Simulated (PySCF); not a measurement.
CH5InO: frequency calculation (part 4 of 4)

The same run, continued: CH5InO; HF/STO-3G, RHF, dispersion D3(BJ), IEF-PCM solvent benzene (PySCF 2.14.0). The geometry was optimised with HF/STO-3G symmetrised.

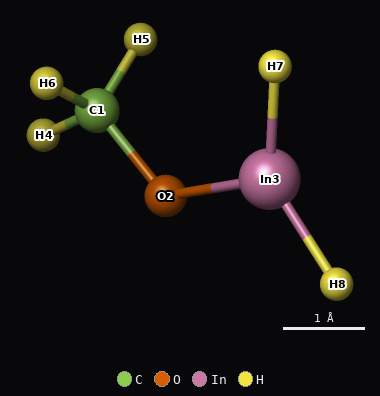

Figure 1. The structure as given in the input (ball-and-stick view, seen at a tilt; atoms are numbered from 1 in the order of the input). Sticks mark near contacts.

### Output, continued
```
       0   C                 0.01 -0.01  0.00   -0.09  0.04 -0.08    0.10 -0.07 -0.01
       1   O                -0.00 -0.02 -0.04    0.07  0.08  0.07   -0.09 -0.02  0.09
       2  In                -0.00  0.00  0.00    0.00 -0.02  0.00   -0.00  0.01 -0.01
       3   H                -0.08  0.18  0.49   -0.14 -0.11 -0.14    0.19 -0.00 -0.19
       4   H                -0.37 -0.06 -0.32   -0.10  0.03 -0.09    0.23 -0.21  0.08
       5   H                 0.51 -0.13 -0.13   -0.17  0.19 -0.16    0.05 -0.04 -0.01
       6   H                -0.06  0.11  0.28    0.01 -0.04  0.40   -0.13  0.25  0.26
       7   H                 0.06 -0.07 -0.21   -0.08 -0.11 -0.42    0.22 -0.14 -0.35
Mode                                 3                   4                   5
Irrep
Freq [cm^-1]                      507.0009            551.2020            667.4270
Reduced mass [au]                   1.4042              3.8262              1.0518
Force const [Dyne/A]                0.2127              0.6849              0.2761
Char temp [K]                     729.4614            793.0569            960.2789
Normal mode                   x     y     z       x     y     z       x     y     z
       0   C                -0.02  0.08 -0.03    0.02 -0.07  0.03    0.00 -0.00 -0.00
       1   O                -0.04  0.07 -0.03    0.18 -0.04  0.05    0.01 -0.01 -0.03
       2  In                 0.01 -0.02  0.01   -0.03  0.01 -0.01   -0.00  0.00  0.02
       3   H                -0.03  0.08 -0.03   -0.04 -0.18  0.06   -0.00  0.00  0.01
       4   H                -0.03  0.09 -0.03   -0.02 -0.01 -0.00   -0.01  0.00 -0.01
       5   H                -0.03  0.09 -0.04   -0.02 -0.01 -0.00    0.01 -0.01 -0.00
       6   H                -0.23  0.51 -0.21   -0.08  0.21 -0.08    0.12 -0.21 -0.64
       7   H                 0.53 -0.09  0.13    0.33 -0.06  0.08    0.13 -0.21 -0.65
Mode                                 6                   7                   8
Irrep
Freq [cm^-1]                      803.1095           1323.3696           1349.5735
Reduced mass [au]                   1.0273              1.2642              1.9283
Force const [Dyne/A]                0.3904              1.3045              2.0692
Char temp [K]                    1155.4957           1904.0343           1941.7358
Normal mode                   x     y     z       x     y     z       x     y     z
       0   C                 0.00 -0.02  0.01    0.00  0.03  0.12    0.11  0.10 -0.03
       1   O                 0.02 -0.00  0.01   -0.00 -0.02 -0.05   -0.04 -0.11  0.04
       2  In                 0.01 -0.00  0.00    0.00  0.00 -0.00   -0.00  0.00 -0.00
       3   H                -0.00 -0.02  0.01    0.01 -0.19 -0.18   -0.14 -0.34  0.14
       4   H                -0.00 -0.01  0.01   -0.09 -0.51 -0.02   -0.11  0.43 -0.17
       5   H                 0.00 -0.01  0.00    0.08  0.56 -0.34   -0.15  0.27 -0.06
       6   H                -0.32  0.57 -0.25   -0.00 -0.00  0.00   -0.01  0.01 -0.00
       7   H                -0.65  0.17 -0.18   -0.01  0.00  0.01   -0.04 -0.01 -0.01
Mode                                 9                  10                  11
Irrep
Freq [cm^-1]                     1354.3893           1798.5786           1848.8391
Reduced mass [au]                   2.3679              1.1996              1.0509
Force const [Dyne/A]                2.5592              2.2864              2.1165
Char temp [K]                    1948.6647           2587.7542           2660.0679
Normal mode                   x     y     z       x     y     z       x     y     z
       0   C                 0.07 -0.13  0.04   -0.01 -0.12  0.03   -0.05  0.01  0.04
       1   O                -0.04  0.13 -0.04    0.00  0.00  0.00   -0.00  0.00  0.00
       2  In                 0.00 -0.00  0.00   -0.00  0.00 -0.00    0.00  0.00  0.00
       3   H                -0.15 -0.51  0.18    0.27  0.46 -0.06   -0.01 -0.33 -0.48
       4   H                -0.11  0.13 -0.08   -0.11  0.50  0.01    0.01  0.39  0.11
       5   H                -0.15  0.02  0.02   -0.08  0.38 -0.33    0.63 -0.18 -0.13
       6   H                 0.00 -0.02  0.01    0.01 -0.00  0.00   -0.00 -0.01 -0.00
       7   H                 0.02  0.00 -0.00    0.00 -0.01  0.01   -0.00 -0.00  0.00
Mode                                12                  13                  14
Irrep
Freq [cm^-1]                     1856.1945           1946.9591           2043.7158
Reduced mass [au]                   1.0536              1.0205              1.0102
Force const [Dyne/A]                2.1389              2.2791              2.4859
Char temp [K]                    2670.6506           2801.2407           2940.4521
Normal mode                   x     y     z       x     y     z       x     y     z
       0   C                -0.04 -0.01 -0.05   -0.00  0.00 -0.00    0.00 -0.00  0.00
       1   O                -0.00 -0.00 -0.00    0.00  0.00 -0.00    0.00 -0.00  0.00
       2  In                 0.00  0.00 -0.00    0.01  0.01 -0.00    0.00 -0.00  0.00
       3   H                -0.23 -0.07  0.47    0.00  0.01 -0.00    0.01  0.01 -0.00
       4   H                 0.55  0.04  0.45   -0.00 -0.01 -0.00   -0.00  0.01 -0.00
       5   H                 0.20  0.18 -0.30   -0.00 -0.00  0.00   -0.00  0.01 -0.01
       6   H                -0.00 -0.00  0.00   -0.65 -0.29 -0.03   -0.60 -0.35 -0.00
       7   H                -0.00 -0.00  0.00   -0.14 -0.65  0.19    0.22  0.65 -0.17
Mode                                15                  16                  17
Irrep
Freq [cm^-1]                     3475.7209           3627.7621           3680.9209
Reduced mass [au]                   1.0412              1.1019              1.1052
Force const [Dyne/A]                7.4110              8.5441              8.8228
Char temp [K]                    5000.7885           5219.5420           5296.0256
Normal mode                   x     y     z       x     y     z       x     y     z
       0   C                -0.02 -0.04  0.03    0.07 -0.03 -0.04    0.05  0.02  0.07
       1   O                -0.00 -0.00  0.00   -0.00 -0.00  0.00   -0.00 -0.00 -0.00
       2  In                -0.00  0.00 -0.00   -0.00  0.00  0.00   -0.00  0.00 -0.00
       3   H                -0.42  0.18 -0.14   -0.58  0.25 -0.21   -0.43  0.19 -0.14
       4   H                 0.47  0.06 -0.57   -0.38 -0.05  0.46    0.08  0.01 -0.09
       5   H                 0.14  0.25  0.31    0.12  0.19  0.23   -0.27 -0.47 -0.59
       6   H                 0.00 -0.00  0.00    0.00 -0.00  0.00    0.00 -0.00  0.00
       7   H                 0.00  0.00 -0.00   -0.00  0.00 -0.00   -0.00  0.00  0.00
temperature 298.1500 [K]
pressure 101325.00 [Pa]
Rotational constants [GHz] 35.16195 3.36352 3.12892
Symmetry number 1
Zero-point energy (ZPE) 0.06226 [Eh]   163453.279 [J/mol]
                           tot       elec      trans        rot        vib
Entropy [J/mol/K]       320.937      0.000    171.058    101.578     48.301
Cv [J/mol/K]             66.592      0.000     12.472     12.472     41.649
Cp [J/mol/K]             74.907      0.000     20.786     12.472     41.649
Internal energy [J/mol]                      3718.434   3718.434 170151.276
Internal energy [Eh]   -5797.01273  -5797.08037
Enthalpy [J/mol]                             6197.391   3718.434 170151.276
Enthalpy [Eh]          -5797.01178
Gibbs free energy [J/mol]                  -44803.664 -26566.992 155750.374
Gibbs free energy [Eh] -5797.04823
```

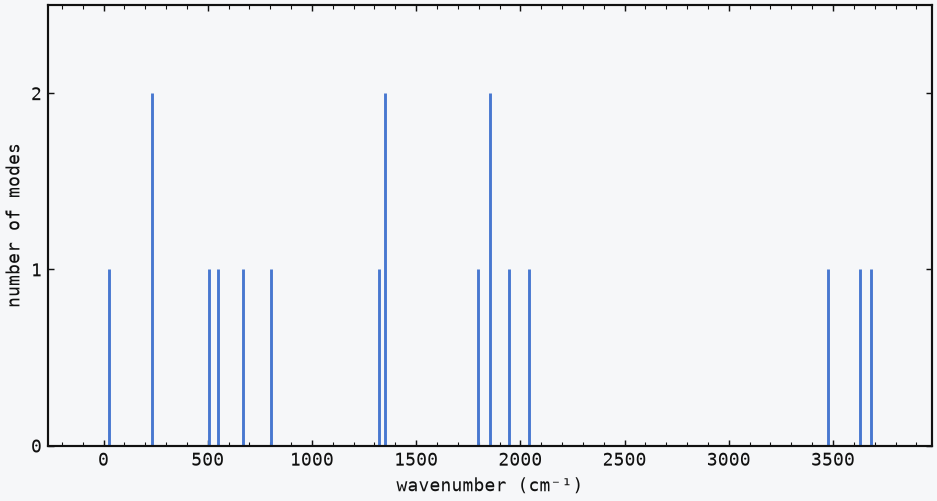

Figure 2. Harmonic vibrational wavenumbers from the force constants; neighbouring modes closer than 17 cm⁻¹ are counted in one stick. 18 modes from 27 to 3681 cm⁻¹, none imaginary.

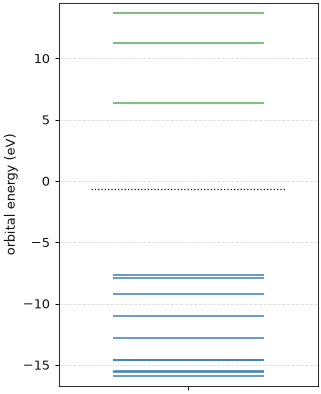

Figure 3. Orbital energies near the frontier; the dotted line parts filled from empty levels, and levels within 0.02 eV of each other stand side by side. Highest filled −7.65 eV, lowest empty 6.33 eV, 13.98 eV apart.

This output came from the following input.

### Input (calc.py)
```python
from pyscf import gto, solvent, symm
from pyscf.hessian import thermo

mol = gto.M(
    atom='geometry.xyz',
    spin=0,
    basis='sto-3g',
    max_memory=1860,
    verbose=4,
)

mf = mol.RHF()
mf = mf.PCM()
mf.with_solvent.method = 'IEF-PCM'
mf.with_solvent.eps = 2.2706
mf.disp = 'd3bj'
mf.kernel()

e_tot = mf.e_tot
print(f'total energy: {e_tot:.8f} hartree')
hess = mf.Hessian().kernel()
modes = thermo.harmonic_analysis(mol, hess)
thermo.dump_normal_mode(mol, modes)
symm.geom.TOLERANCE = 1e-3  # for the symmetry number
th = thermo.thermo(mf, modes['freq_au'], 298.15, 101325)
thermo.dump_thermo(mol, th)
```

### File geometry.xyz
```
8
CH5InO
C     -1.016652     2.009460    -0.860804
O     -1.190648     0.667844    -0.450946
In     0.284473    -0.353778     0.172069
H     -1.972896     2.429937    -1.190916
H     -0.318022     2.117267    -1.705634
H     -0.645035     2.659410    -0.067916
H      1.685679     0.363690     0.205840
H     -0.140888    -1.815988     0.573144
```

Run as:
```bash
OMP_NUM_THREADS=1 python calc.py
```

### Summary

```json
{"quantity": "outcome", "value": "converged"}
{"quantity": "total energy", "value": "−5797.080367 hartree"}
{"quantity": "dispersion energy", "value": "−0.036733 hartree"}
{"quantity": "solvation energy", "value": "−0.004605 hartree"}
{"quantity": "basis functions", "value": "42"}
{"quantity": "HOMO", "value": "−7.65 eV"}
{"quantity": "LUMO", "value": "6.33 eV"}
{"quantity": "zero-point energy", "value": "0.062256 hartree"}
{"quantity": "dipole moment", "value": "1.44 D"}
{"quantity": "wavenumbers, lowest and highest", "value": "27 and 3681 cm⁻¹"}
{"quantity": "hardware", "value": "1 thread of Arm Neoverse V2, 24 GiB of memory available, shared host"}
{"quantity": "wall time", "value": "60 s"}
{"quantity": "peak memory", "value": "0.91 GiB"}
```

Also noted for this run: no relativistic term for heavy atoms.
